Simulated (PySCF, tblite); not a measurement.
# C₃GaN₃: Lewis adducts, NMR shifts

Wanted: Lewis adducts, NMR shifts for C₃GaN₃ (`N#[C][Ga]([C]#N)[C]#N`).

Programs: tblite 0.8.0 and PySCF 2.14.0, with routines of our own; each step states its level. All values are computed. Atoms count from 0.

## 1. The starting structure

7 atoms, charge 0, multiplicity 1; geometry from: start built from the parent or by distance geometry.

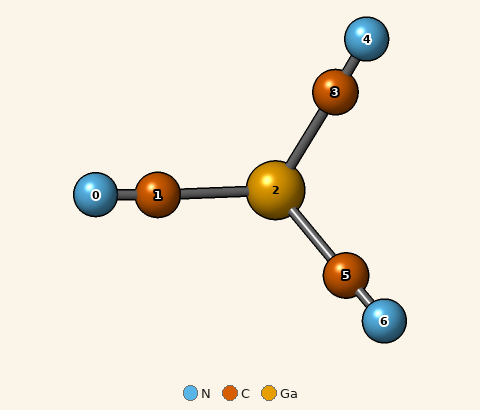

The starting geometry (nitrogen blue, carbon orange, gallium amber); sticks join atoms by distance alone.

## 2. Optimising the geometry with GFN2-xTB

The job: settings as JSON, then the geometry in Å.

```
{"job": {"kind": "relax", "xc": "GFN2-xTB", "basis": "xTB"}, "charge": 0, "multiplicity": 1}
N     -2.347000    -2.320500    -0.001500
C     -1.525000    -1.560200     0.261300
Ga     0.114100    -0.191600     0.792300
C      1.859900    -0.371100    -0.504800
N      2.809000    -0.499800    -1.133600
C     -0.337500     1.912100     0.372100
N     -0.566800     3.041000     0.160000
```

Launch:

```
OMP_NUM_THREADS=1 python redox_run.py task.json out
```

This one command runs all jobs of the session in turn.

Output:

```text
step      E/eV     max force
  0    -439.97216    3.205
  1    -439.85967    8.513
  2    -440.10071    1.443
  3    -440.17612    1.299
  4    -440.40559    2.883
  5    -440.48130    1.510
  6    -440.50482    0.816
  7    -440.50471    1.531
  8    -440.51544    0.448
  9    -440.51746    0.187
 10    -440.51992    0.164
 11    -440.52162    0.258
 12    -440.52595    0.408
 13    -440.53022    0.399
 14    -440.53373    0.218
 15    -440.53546    0.149
 16    -440.53746    0.311
 17    -440.54309    0.523
 18    -440.55404    0.856
 19    -440.56575    0.806
 20    -440.57426    0.435
 21    -440.56777    1.094
 22    -440.57893    0.276
 23    -440.57989    0.132
 24    -440.58154    0.278
 25    -440.58354    0.422
 26    -440.58581    0.422
 27    -440.58772    0.221
 28    -440.58865    0.149
 29    -440.58949    0.126
 30    -440.59015    0.116
 31    -440.59069    0.104
 32    -440.59088    0.129
 33    -440.59110    0.051
 34    -440.59114    0.017
 35    -440.59116    0.015
 36    -440.59118    0.019
 37    -440.59121    0.025
 38    -440.59126    0.027
 39    -440.59134    0.034
 40    -440.59147    0.051
 41    -440.59164    0.061
 42    -440.59179    0.067
 43    -440.59187    0.051
 44    -440.59192    0.024
 45    -440.59194    0.016
 46    -440.59195    0.017
 47    -440.59197    0.025
 48    -440.59201    0.031
 49    -440.59207    0.029
 50    -440.59211    0.019
 51    -440.59212    0.007
```

Along the way: (not every step is listed) (the energy doesn't fall at every step)

```tsv
step	energy from step 0 (eV)	largest force (eV/Å)
0	0.0000	3.2049
1	0.1125	8.5126
2	-0.1286	1.4430
3	-0.2040	1.2987
4	-0.4334	2.8830
5	-0.5091	1.5104
6	-0.5327	0.8158
7	-0.5326	1.5314
8	-0.5433	0.4480
11	-0.5495	0.2584
14	-0.5616	0.2184
17	-0.5709	0.5233
20	-0.6021	0.4346
23	-0.6077	0.1324
26	-0.6137	0.4221
29	-0.6173	0.1262
32	-0.6187	0.1292
35	-0.6190	0.0147
38	-0.6191	0.0271
41	-0.6195	0.0609
44	-0.6198	0.0235
46	-0.6198	0.0168
47	-0.6198	0.0253
48	-0.6199	0.0305
49	-0.6199	0.0286
50	-0.6200	0.0185
51	-0.6200	0.0073
```

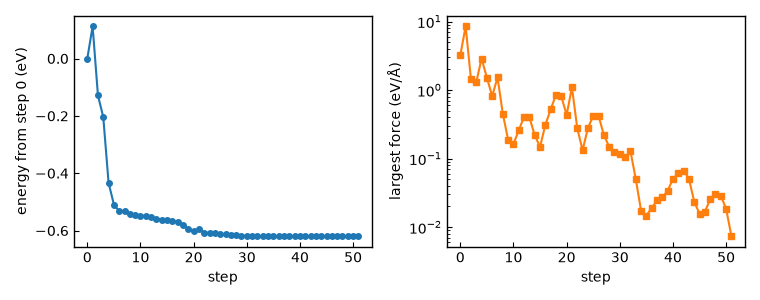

Energy and largest force along the relaxation.

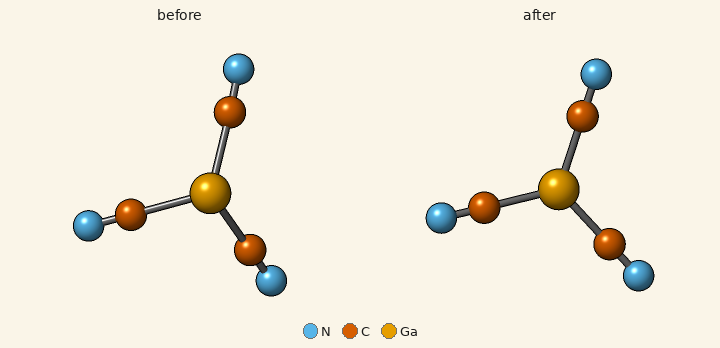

Before and after, at one scale.

Close pairs (by a distance rule), those that changed most:

```tsv
bond	before (Å)	after (Å)	change (Å)
C1–Ga2	2.200	1.995	-0.205
Ga2–C5	2.192	1.995	-0.197
Ga2–C3	2.182	1.995	-0.187
C5–N6	1.171	1.147	-0.025
N0–C1	1.150	1.147	-0.003
C3–N4	1.146	1.147	+0.001
```

The end geometry stands in the next job.

## 3. Harmonic vibrations with GFN2-xTB

The job: settings as JSON, then the geometry in Å.

```
{"job": {"kind": "ir", "xc": "GFN2-xTB", "basis": "xTB"}, "charge": 0, "multiplicity": 1}
N     -2.186365    -2.232565     0.301173
C     -1.387042    -1.417856     0.190333
Ga     0.001740     0.001185    -0.005865
C      1.856251    -0.485175    -0.558295
N      2.921047    -0.769711    -0.874835
C     -0.466281     1.908275     0.346920
N     -0.732683     3.005656     0.546414
```

Output:

```text
mode    cm-1     km/mol
  1      39.9     24.60
  2      64.3      9.35
  3      64.7      9.38
  4     182.2      0.00
  5     182.3      0.00
  6     200.1      0.00
  7     246.7      7.27
  8     274.1      5.48
  9     274.3      5.47
 10     318.6      0.00
 11     426.0     61.57
 12     426.0     61.51
 13    2299.8     75.04
 14    2299.8     75.23
 15    2304.0      0.02
ZPE 57.437  H(298)-E 84.603  G(298)-E -29.918 kJ/mol  S 384.11 J/(mol K)
```

The strongest bands and the atoms that carry them (share of the mass-weighted mode):

```tsv
cm⁻¹	km/mol	atoms
40	24.6	Ga2 43 %, N4 19 %, N0 19 %, N6 19 %
64	9.3	N0 48 %, N4 24 %, Ga2 13 %
65	9.4	N6 45 %, N4 29 %, Ga2 13 %
247	7.3	C5 25 %, C1 25 %, C3 25 %, Ga2 10 %
426	61.6	Ga2 38 %, N6 19 %, N0 16 %, C5 14 %
426	61.5	Ga2 38 %, N4 23 %, C3 18 %
2300	75.2	C3 35 %, N4 28 %, C1 17 %, N0 14 %
2300	75.0	C5 34 %, N6 27 %, C1 20 %, N0 16 %
```

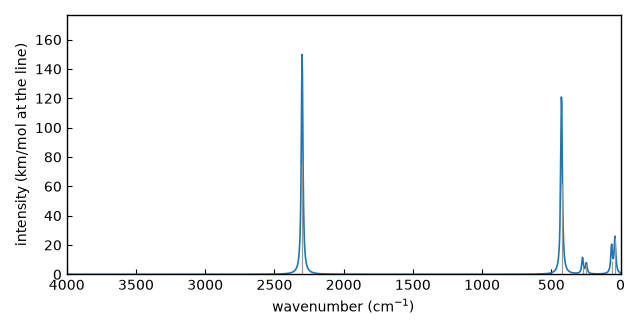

The infrared spectrum from these modes, unscaled. Lines are broadened to a width of 14 cm⁻¹ (Lorentzian).

## 4. Geometry optimisation at PBE0-D3(BJ)/ma-def2-SVP

Settings changed since step 3:

```diff
@@ -1,2 +1,2 @@
-{"job": {"kind": "ir", "xc": "GFN2-xTB", "basis": "xTB"}, "charge": 0, "multiplicity": 1}
+{"job": {"xc": "PBE0", "basis": "ma-def2-SVP", "d3": "d3bj", "grid": 1, "kind": "geom"}, "charge": 0, "multiplicity": 1}
 N     -2.186365    -2.232565     0.301173
```

Output:

```text
step   0  E = -2202.34875768  max force = 0.057807
step   1  E = -2202.35529310  max force = 0.018690
step   2  E = -2202.35644576  max force = 0.004454
step   3  E = -2202.35661784  max force = 0.001623
step   4  E = -2202.35660179  max force = 0.001789
step   5  E = -2202.35665352  max force = 0.000154
step   6  E = -2202.35665466  max force = 0.000136
optimisation converged
```

It took 43 s on 1 thread of Arm Neoverse V2, shared host; peak memory 0.56 GiB.

Along the way:

```tsv
step	energy from step 0 (eV)	largest force component (eV/Å)
0	0.0000	2.9726
1	-0.1778	0.9611
2	-0.2092	0.2290
3	-0.2139	0.0835
4	-0.2134	0.0920
5	-0.2149	0.0079
6	-0.2149	0.0070
```

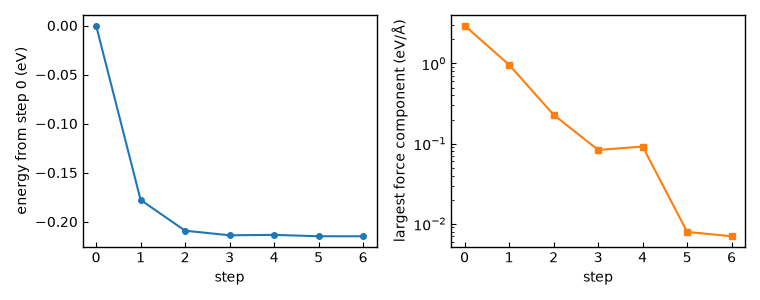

Energy and largest force along the relaxation.

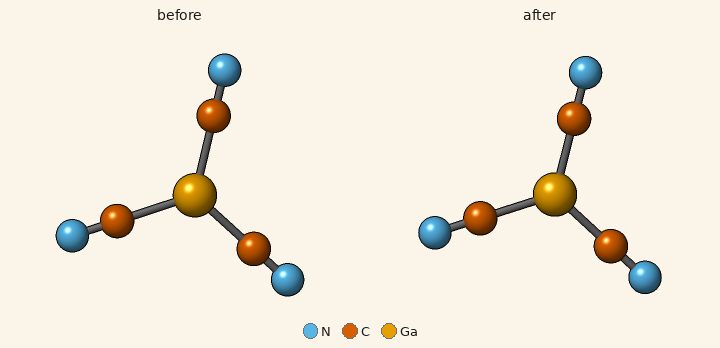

The geometry before (left) and after (right).

Distances of close pairs at the start and the end, largest changes first:

```tsv
bond	before (Å)	after (Å)	change (Å)
Ga2–C3	1.995	1.911	-0.084
C1–Ga2	1.995	1.911	-0.084
Ga2–C5	1.995	1.911	-0.084
N0–C1	1.147	1.160	+0.013
C5–N6	1.147	1.160	+0.013
C3–N4	1.147	1.160	+0.013
```

Final coordinates:

```
N    -2.1575   -2.1655    0.2722
C    -1.3460   -1.3431    0.1686
Ga   -0.0018    0.0043   -0.0048
C     1.7686   -0.4874   -0.5294
N     2.8434   -0.7837   -0.8497
C    -0.4213    1.8364    0.3416
N    -0.6783    2.9487    0.5476
```

```tsv
at the end point	value
point group (found at 0.08 Å tolerance)	D3h
rotational constants (GHz, main isotopes)	1.924, 1.907, 0.958
dipole moment (D)	0.04
```

## 5. Geometry optimisation with GFN2-xTB

This step treats C5H5N, `c1ccncc1`.

The job: settings as JSON, then the geometry in Å.

```
{"job": {"kind": "relax", "xc": "GFN2-xTB", "basis": "xTB"}, "charge": 0, "multiplicity": 1}
N     -1.530400    -0.261000     0.000600
C     -0.725900    -1.326800    -0.007900
C      0.656700    -1.079700     0.012700
C      1.160700     0.220200    -0.025200
C      0.256700     1.245400    -0.001900
C     -1.096800     0.998000    -0.016600
H     -1.112100    -2.348200     0.015300
H      1.332700    -1.903400     0.021600
H      2.259300     0.371000    -0.009900
H      0.597700     2.282300    -0.019200
H     -1.787900     1.807500    -0.021400
```

Output:

```text
step      E/eV     max force
  0    -439.24292    2.186
  1    -439.37317    1.100
  2    -439.42180    0.837
  3    -439.44923    0.354
  4    -439.45612    0.253
  5    -439.46066    0.217
  6    -439.46332    0.213
  7    -439.46544    0.112
  8    -439.46619    0.091
  9    -439.46651    0.051
 10    -439.46664    0.031
 11    -439.46671    0.020
 12    -439.46674    0.024
 13    -439.46678    0.020
 14    -439.46680    0.012
 15    -439.46681    0.007
```

Step by step:

```tsv
step	energy from step 0 (eV)	largest force (eV/Å)
0	0.0000	2.1863
1	-0.1302	1.1004
2	-0.1789	0.8371
3	-0.2063	0.3542
4	-0.2132	0.2532
5	-0.2177	0.2174
6	-0.2204	0.2132
7	-0.2225	0.1116
8	-0.2233	0.0915
9	-0.2236	0.0511
10	-0.2237	0.0309
11	-0.2238	0.0198
12	-0.2238	0.0236
13	-0.2239	0.0199
14	-0.2239	0.0121
15	-0.2239	0.0073
```

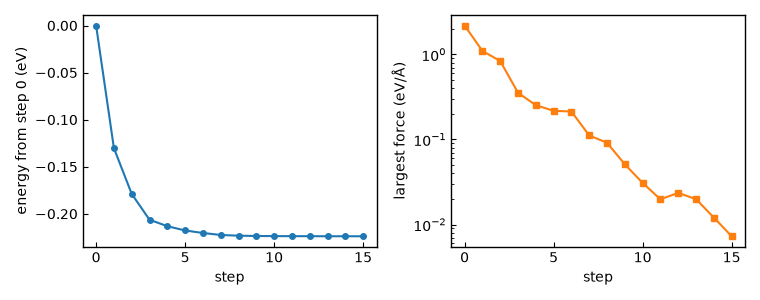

Energy and force, step by step.

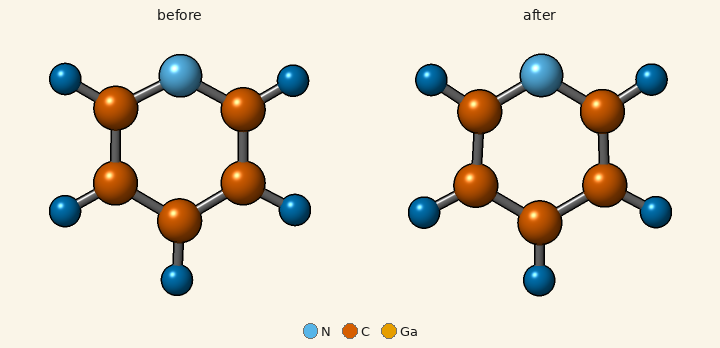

The geometry before (left) and after (right).

Distances of close pairs at the start and the end, largest changes first:

```tsv
bond	before (Å)	after (Å)	change (Å)
C3–H8	1.109	1.081	-0.028
C3–C4	1.367	1.386	+0.019
C5–H10	1.064	1.082	+0.018
C1–C2	1.405	1.387	-0.018
N0–C1	1.335	1.322	-0.014
C2–H7	1.066	1.079	+0.014
C4–H9	1.092	1.079	-0.012
C4–C5	1.376	1.387	+0.011
```

The final coordinates are the input of the step that follows.

## 6. Harmonic vibrations with GFN2-xTB

The job: settings as JSON, then the geometry in Å.

```
{"job": {"kind": "ir", "xc": "GFN2-xTB", "basis": "xTB"}, "charge": 0, "multiplicity": 1}
N     -1.560493    -0.269241    -0.005201
C     -0.697783    -1.270396     0.004811
C      0.677717    -1.092289     0.005260
C      1.171195     0.202739    -0.006479
C      0.272123     1.257319    -0.014565
C     -1.083219     0.963137    -0.013232
H     -1.133841    -2.261247     0.012548
H      1.342289    -1.942614     0.015182
H      2.236282     0.386611    -0.009441
H      0.612865     2.281275    -0.021413
H     -1.826285     1.750047    -0.019398
```

Output:

```text
mode    cm-1     km/mol
  1     326.5      0.00
  2     375.8      3.50
  3     581.3      3.94
  4     616.9      0.59
  5     687.3     16.37
  6     720.4      6.52
  7     892.1      0.00
  8     912.6      0.57
  9     925.7      0.00
 10     937.4      0.02
 11     986.2     11.93
 12    1081.2      1.01
 13    1098.4      1.23
 14    1101.5      3.53
 15    1165.5      0.00
 16    1207.9      2.29
 17    1275.3      1.56
 18    1284.3      1.34
 19    1409.9      7.13
 20    1450.1      6.79
 21    1574.5      8.96
 22    1582.9     44.94
 23    3054.2     29.10
 24    3056.9     30.49
 25    3069.2     21.68
 26    3090.2     67.72
 27    3093.4     23.98
ZPE 224.645  H(298)-E 238.930  G(298)-E 154.081 kJ/mol  S 284.59 J/(mol K)
```

Which atoms move in the most intense modes:

```tsv
cm⁻¹	km/mol	atoms
687	16.4	N0 16 %, C2 14 %, C4 14 %, H10 11 %
986	11.9	N0 23 %, C3 15 %, C4 15 %, C2 15 %
1583	44.9	C5 22 %, C1 22 %, C2 20 %, C4 20 %
3054	29.1	H6 90 %
3057	30.5	H10 90 %
3069	21.7	H8 80 %
3090	67.7	H7 56 %, H9 34 %
3093	24.0	H9 50 %, H7 28 %, H8 12 %
```

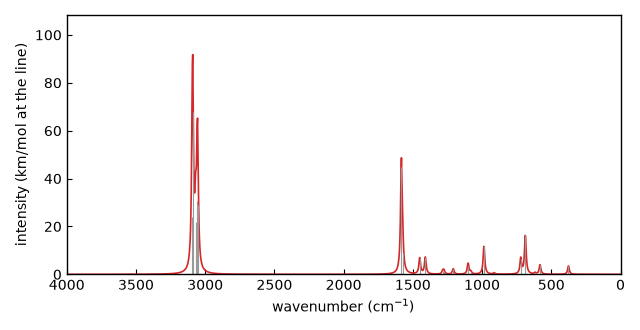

The infrared spectrum from these modes, unscaled. Lines are broadened to a width of 14 cm⁻¹ (Lorentzian).

## 7. Relaxing the molecule at PBE0-D3(BJ)/ma-def2-SVP

This step treats C₅H₅N, `c1ccncc1`.

Settings changed since step 6:

```diff
@@ -1,2 +1,2 @@
-{"job": {"kind": "ir", "xc": "GFN2-xTB", "basis": "xTB"}, "charge": 0, "multiplicity": 1}
+{"job": {"xc": "PBE0", "basis": "ma-def2-SVP", "d3": "d3bj", "grid": 1, "kind": "geom"}, "charge": 0, "multiplicity": 1}
 N     -1.560493    -0.269241    -0.005201
```

Output:

```text
step   0  E = -247.82392359  max force = 0.010024
step   1  E = -247.82502267  max force = 0.001458
step   2  E = -247.82502940  max force = 0.000083
optimisation converged
```

It took 12 s on 1 thread of Arm Neoverse V2, shared host; peak memory 0.5 GiB.

Along the way:

```tsv
step	energy from step 0 (eV)	largest force component (eV/Å)
0	0.0000	0.5155
1	-0.0299	0.0750
2	-0.0301	0.0043
```

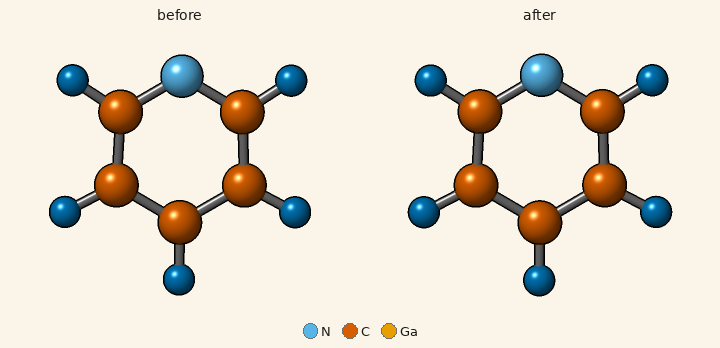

Before and after, at one scale.

Distances of close pairs at the start and the end, largest changes first:

```tsv
bond	before (Å)	after (Å)	change (Å)
C5–H10	1.082	1.096	+0.014
C1–H6	1.083	1.096	+0.013
C4–H9	1.079	1.092	+0.013
C2–H7	1.079	1.092	+0.013
C3–H8	1.081	1.093	+0.012
N0–C5	1.322	1.331	+0.010
N0–C1	1.322	1.331	+0.009
C4–C5	1.387	1.396	+0.009
```

The end geometry:

```xyz
11

N    -1.5751   -0.2771   -0.0032
C    -0.7003   -1.2804    0.0050
C     0.6830   -1.0954    0.0041
C     1.1762    0.2073   -0.0058
C     0.2677    1.2632   -0.0144
C    -1.0957    0.9646   -0.0127
H    -1.1214   -2.2923    0.0127
H     1.3538   -1.9572    0.0111
H     2.2528    0.3968   -0.0068
H     0.6041    2.3022   -0.0224
H    -1.8367    1.7721   -0.0194
```

```tsv
at the end point	value
point group (found at 0.08 Å tolerance)	C2v
rotational constants (GHz, main isotopes)	6.045, 5.836, 2.969
dipole moment (D)	2.37
```

## 8. Single point (C3GaN3): wB97X-D3(BJ)/ma-def2-SVP

Geometry: PBE0-D3(BJ)/ma-def2-SVP.

The job: settings as JSON, then the geometry in Å.

```
{"job": {"kind": "sp", "xc": "wB97X", "basis": "ma-def2-SVP", "d3": "d3bj", "grid": 2}, "charge": 0, "multiplicity": 1}
N     -2.157546    -2.165481     0.272215
C     -1.345991    -1.343099     0.168635
Ga    -0.001787     0.004267    -0.004820
C      1.768615    -0.487387    -0.529365
N      2.843420    -0.783721    -0.849652
C     -0.421287     1.836396     0.341627
N     -0.678344     2.948689     0.547581
```

Output:

```text
coarse grid: 38320 points
cycle   1  E = -2202.7948751860  dE =  2.732e-01  |g| = 8.871e-01  |ddm| = 4.010e+00
cycle   2  E = -2202.5933900907  dE =  2.015e-01  |g| = 1.400e+00  |ddm| = 2.222e+00
cycle   3  E = -2202.9826114421  dE = -3.892e-01  |g| = 1.133e-01  |ddm| = 1.097e+00
cycle   4  E = -2202.9837522875  dE = -1.141e-03  |g| = 7.879e-02  |ddm| = 2.393e-01
cycle   5  E = -2202.9847934768  dE = -1.041e-03  |g| = 4.963e-03  |ddm| = 8.242e-02
cycle   6  E = -2202.9848134171  dE = -1.994e-05  |g| = 9.950e-04  |ddm| = 2.206e-02
cycle   7  E = -2202.9848142495  dE = -8.325e-07  |g| = 2.436e-04  |ddm| = 5.623e-03
final grid: 79896 points
cycle   8  E = -2202.9847600818  dE = -4.477e-08  |g| = 2.055e-04  |ddm| = 5.781e-04
cycle   9  E = -2202.9847600835  dE = -1.658e-09  |g| = 2.967e-04  |ddm| = 3.634e-04
cycle  10  E = -2202.9847601023  dE = -1.888e-08  |g| = 4.308e-05  |ddm| = 2.152e-04
cycle  11  E = -2202.9847601050  dE = -2.707e-09  |g| = 2.972e-05  |ddm| = 1.302e-04
converged SCF energy = -2202.9847601050
```

Run time: 8.3 s. Hardware: 1 thread of Arm Neoverse V2, shared host; peak memory 0.66 GiB.

The fields below are evaluated on a grid from the run's orbitals.

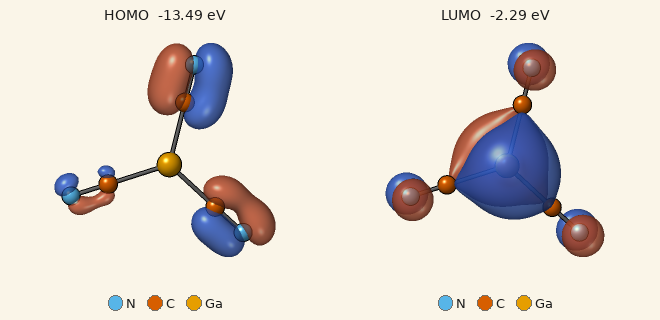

Frontier orbitals at wB97X/ma-def2-SVP; each surface holds 70 % of the orbital's density, blue and red mark the sign.

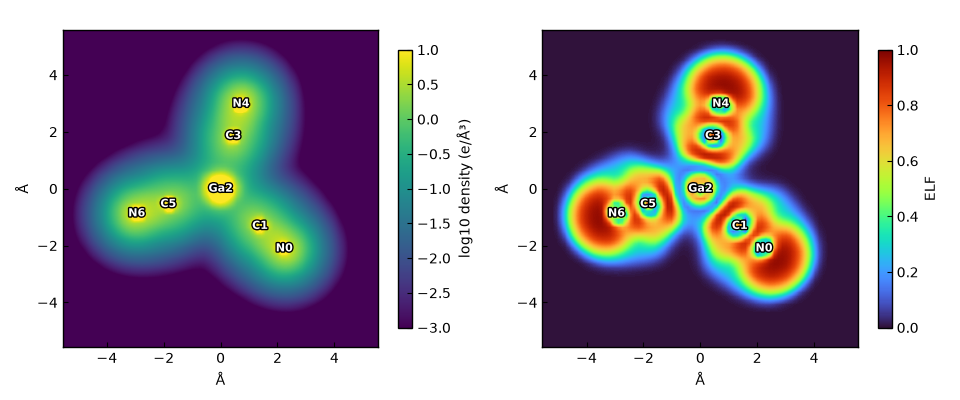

Density (left) and ELF (right) in a plane through or near 7 of the atoms.

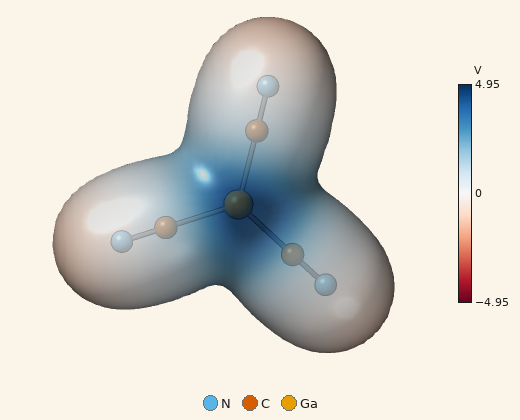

Electrostatic potential on the surface of density 0.002 e/bohr³; red is low, blue high. It runs from -1.16 V near N0 to 4.95 V near Ga2.

(Part 1 of 4 ends here.)
